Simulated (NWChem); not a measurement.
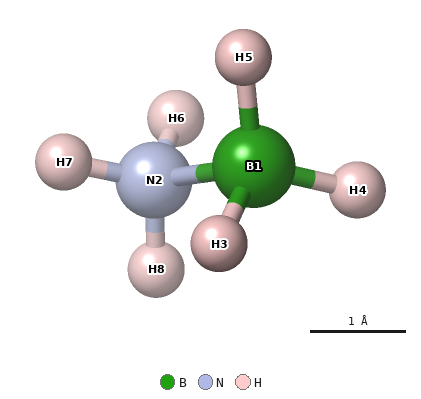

Figure 1. The structure (ball-and-stick view, seen at a tilt; atoms are numbered from 1 in the order of the input).

Run report: BNH6, GW calculation (part 1 of 2)

The run: GW calculation of BNH6, SMILES [BH3-][NH3+]. Method and program: G0W0 (BB1K)/MINI, RKS (NWChem 7.3.0).

The geometry comes from this level: PBE0-D4/def2-TZVP.

**Input file**
```
start bh6n
memory 2200 mb
geometry units angstrom noautosym nocenter noautoz
  B       -0.191300       0.250800      -0.775400
  N        0.206500      -0.255100       0.731700
  H       -0.078200      -0.728400      -1.481000
  H       -1.332600       0.649700      -0.687200
  H        0.604400       1.126600      -1.038400
  H        0.140800       0.507000       1.398700
  H        1.156600      -0.611300       0.755300
  H       -0.414000      -0.996500       1.040500
end
basis spherical bse
  B library MINI
  N library MINI
  H library MINI
end
basis "ri basis" spherical bse
  B library def2-SVP-RIFIT
  N library def2-SVP-RIFIT
  H library def2-SVP-RIFIT
end
dft
  xc bb1k
  grid coarse
  direct
  mulliken
end
gw
  method cdgw
  states alpha occ 1 vir 3
  rpa
end
task dft gw
```

Launched with:
```bash
nwchem bh6n.nw > bh6n.out
```

**Log**
```
Northwest Computational Chemistry Package (NWChem) 7.3.0
             --------------------------------------------------------

           Job information
           ---------------

    nwchem branch   = 7.3.0
    use scalapack   = T
    input           = bh6n.nw
    prefix          = bh6n.
    data base       = ./bh6n.db
    status          = startup
    nproc           =        1

           Memory information
           ------------------

    heap     =     72089600 doubles =      550.0 Mbytes
    stack    =     72089597 doubles =      550.0 Mbytes
    global   =    144179200 doubles =     1100.0 Mbytes (distinct from heap & stack)
    total    =    288358397 doubles =     2200.0 Mbytes
    verify   = yes
    hardfail = no

           Directory information
           ---------------------

  0 permanent = .
  0 scratch   = .

                                NWChem Input Module
                                -------------------

 Scaling coordinates for geometry "geometry" by  1.889725989
 (inverse scale =  0.529177249)

                             Geometry "geometry" -> ""
                             -------------------------

 Output coordinates in angstroms (scale by  1.889725989 to convert to a.u.)

  No.       Tag          Charge          X              Y              Z
 ---- ---------------- ---------- -------------- -------------- --------------
    1 B                    5.0000    -0.19130000     0.25080000    -0.77540000
    2 N                    7.0000     0.20650000    -0.25510000     0.73170000
    3 H                    1.0000    -0.07820000    -0.72840000    -1.48100000
    4 H                    1.0000    -1.33260000     0.64970000    -0.68720000
    5 H                    1.0000     0.60440000     1.12660000    -1.03840000
    6 H                    1.0000     0.14080000     0.50700000     1.39870000
    7 H                    1.0000     1.15660000    -0.61130000     0.75530000
    8 H                    1.0000    -0.41400000    -0.99650000     1.04050000

      Atomic Mass
      -----------

      B                 11.009310
      N                 14.003070
      H                  1.007825

 Effective nuclear repulsion energy (a.u.)      40.7545657350

            Nuclear Dipole moment (a.u.)
            ----------------------------
        X                 Y               Z
 ---------------- ---------------- ----------------
     1.0695849095    -1.1047338129     2.3296541987

            XYZ format geometry
            -------------------
     8
 geometry
 B                    -0.19130000     0.25080000    -0.77540000
 N                     0.20650000    -0.25510000     0.73170000
 H                    -0.07820000    -0.72840000    -1.48100000
 H                    -1.33260000     0.64970000    -0.68720000
 H                     0.60440000     1.12660000    -1.03840000
 H                     0.14080000     0.50700000     1.39870000
 H                     1.15660000    -0.61130000     0.75530000
 H                    -0.41400000    -0.99650000     1.04050000

 ==============================================================================
                                internuclear distances
 ------------------------------------------------------------------------------
       center one      |      center two      | atomic units |  angstroms
 ------------------------------------------------------------------------------
    2 N                |   1 B                |     3.09680  |     1.63876
    3 H                |   1 B                |     2.29078  |     1.21223
    4 H                |   1 B                |     2.29075  |     1.21222
    5 H                |   1 B                |     2.29065  |     1.21216
    6 H                |   2 N                |     1.91786  |     1.01489
    7 H                |   2 N                |     1.91798  |     1.01495
    8 H                |   2 N                |     1.91791  |     1.01491
 ------------------------------------------------------------------------------
                         number of included internuclear distances:          7
 ==============================================================================

 ==============================================================================
                                 internuclear angles
 ------------------------------------------------------------------------------
        center 1       |       center 2       |       center 3       |  degrees
 ------------------------------------------------------------------------------
    2 N                |   1 B                |   3 H                |   105.27
    2 N                |   1 B                |   4 H                |   105.26
    2 N                |   1 B                |   5 H                |   105.26
    3 H                |   1 B                |   4 H                |   113.33
    3 H                |   1 B                |   5 H                |   113.33
    4 H                |   1 B                |   5 H                |   113.33
    1 B                |   2 N                |   6 H                |   110.91
    1 B                |   2 N                |   7 H                |   110.91
    1 B                |   2 N                |   8 H                |   110.91
    6 H                |   2 N                |   7 H                |   107.99
    6 H                |   2 N                |   8 H                |   108.00
    7 H                |   2 N                |   8 H                |   107.99
 ------------------------------------------------------------------------------
                            number of included internuclear angles:         12
 ==============================================================================

                      Basis "ao basis" -> "" (spherical)
                      -----
  [basis functions not shown]

 Summary of "ao basis" -> "" (spherical)
 ------------------------------------------------------------------------------
       Tag                 Description            Shells   Functions and Types
 ---------------- ------------------------------  ------  ---------------------
 B                            MINI                   3        5   2s1p
 N                            MINI                   3        5   2s1p
 H                            MINI                   1        1   1s

                      Basis "ri basis" -> "" (spherical)
                      -----
  [basis functions not shown]

 Summary of "ri basis" -> "" (spherical)
 ------------------------------------------------------------------------------
       Tag                 Description            Shells   Functions and Types
 ---------------- ------------------------------  ------  ---------------------
 B                       def2-SVP-RIFIT             16       48   6s5p4d1f
 N                       def2-SVP-RIFIT             16       48   6s5p4d1f
 H                       def2-SVP-RIFIT              6       14   3s2p1d

                                 NWChem GW Module
                                 ----------------

                                 NWChem DFT Module
                                 -----------------

 Summary of "ao basis" -> "ao basis" (spherical)
 ------------------------------------------------------------------------------
       Tag                 Description            Shells   Functions and Types
 ---------------- ------------------------------  ------  ---------------------
 B                            MINI                   3        5   2s1p
 N                            MINI                   3        5   2s1p
 H                            MINI                   1        1   1s

  Caching 1-el integrals

            General Information
            -------------------
          SCF calculation type: DFT
          Wavefunction type:  closed shell.
          No. of atoms     :     8
          No. of electrons :    18
           Alpha electrons :     9
            Beta electrons :     9
          Charge           :     0
          Spin multiplicity:     1
          Use of symmetry is: off; symmetry adaption is: off
          Maximum number of iterations:  50
          This is a Direct SCF calculation.
          AO basis - number of functions:    16
                     number of shells:    12
          Convergence on energy requested:  1.00D-06
          Convergence on density requested:  1.00D-05
          Convergence on gradient requested:  5.00D-04

              XC Information
              --------------
                         BB1K Method XC Functional
                     Hartree-Fock (Exact) Exchange  0.420
                    Becke 1988 Exchange Functional  0.580
                         B95 Correlation Potential  1.000

             Grid Information
             ----------------
          Grid used for XC integration:  coarse
          Radial quadrature: Mura-Knowles
          Angular quadrature: Lebedev.
          Tag              B.-S. Rad. Rad. Pts. Rad. Cut. Ang. Pts.
          ---              ---------- --------- --------- ---------
          B                   0.85       35           7.0       302
          N                   0.65       35           7.0       302
          H                   0.35       35           8.0       302
          Grid pruning is: on
          Number of quadrature shells:   280
          Spatial weights used:  Erf1

          Convergence Information
          -----------------------
          Convergence aids based upon iterative change in
          total energy or number of iterations.
          Levelshifting, if invoked, occurs when the
          HOMO/LUMO gap drops below (HL_TOL):  1.00D-02
          DIIS, if invoked, will attempt to extrapolate
          using up to (NFOCK): 10 stored Fock matrices.

                    Damping( 0%)  Levelshifting(0.5)       DIIS
                  --------------- ------------------- ---------------
          dE  on:    start            ASAP                start
          dE off:    2 iters         50 iters            50 iters

      Screening Tolerance Information
      -------------------------------
          Density screening/tol_rho:  1.00D-10
          AO Gaussian exp screening on grid/accAOfunc:  14
          CD Gaussian exp screening on grid/accCDfunc:  20
          XC Gaussian exp screening on grid/accXCfunc:  20
          Schwarz screening/accCoul:  1.00D-08

      Superposition of Atomic Density Guess
      -------------------------------------

 Sum of atomic energies:         -81.33334114

      Non-variational initial energy
      ------------------------------

 Total energy =     -82.478968
 1-e energy   =    -188.643604
 2-e energy   =      65.410070
 HOMO         =      -0.370096
 LUMO         =       0.215515

   Time after variat. SCF:      0.0

     ---------------------------------------------
      Total Density - Mulliken Population Analysis
     ---------------------------------------------

    Atom       Charge   Shell Charges
 -----------   ------   -------------------------------------------------------
    1 B    5     5.32   1.99  1.13  2.19
    2 N    7     7.65   1.99  1.61  4.04
    3 H    1     1.06   1.06
    4 H    1     1.06   1.06
    5 H    1     1.06   1.06
    6 H    1     0.62   0.62
    7 H    1     0.62   0.62
    8 H    1     0.62   0.62
   Time prior to 1st pass:      0.0

 Grid_pts file          = ./bh6n.gridpts.0
 Record size in doubles =  12289        No. of grid_pts per rec  =   3070
 Max. records in memory =     32        Max. recs in file   = *********

           Memory utilization after 1st SCF pass:
           Heap Space remaining (MW):       38.14            38140536
          Stack Space remaining (MW):       72.09            72089292
```

The NWChem run behind this (8 atoms in its input) took 1.5 s of wall time on one thread of Intel Xeon Platinum 8488C (Sapphire Rapids). The host was shared with other jobs, which can slow a run.
